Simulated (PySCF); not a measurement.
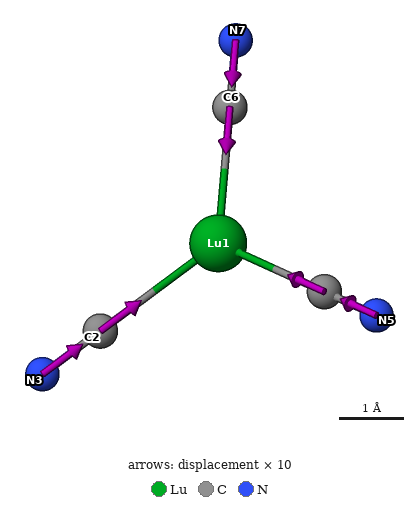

A relaxation of LuC$_{3}$N$_{3}$. The starting structure is drawn; purple arrows show the displacements, 10 times their true length. The two geometries are superimposed by the best rigid fit.

A ball-and-stick model, seen at a tilt.

Theory: RKS r2SCAN, Lu lcecp-1-SVP with ECP60, C def2-SVP, N def2-SVP; non-relativistic Hamiltonian with scalar-relativistic core potentials; density fitting (PySCF 2.14.0). (symmetry kept (D3h))

What did the optimiser do to the structure, and how much energy did it gain?

Answer. The energy falls by 0.123 eV in 5 geometry steps. The largest force component goes from 1 to 0.00083 eV/Å. The largest moves after the best rigid fit, 0.084 Å, are those of C and N atoms. Largest moves by element: C 0.084 Å, N 0.083 Å. Lu stays in place. Among the contacts that change: C–Lu 2.380 → 2.295 Å. The run took 36 s on 2 threads of Arm Neoverse V1, with other jobs on the host, peak memory 0.87 GiB.
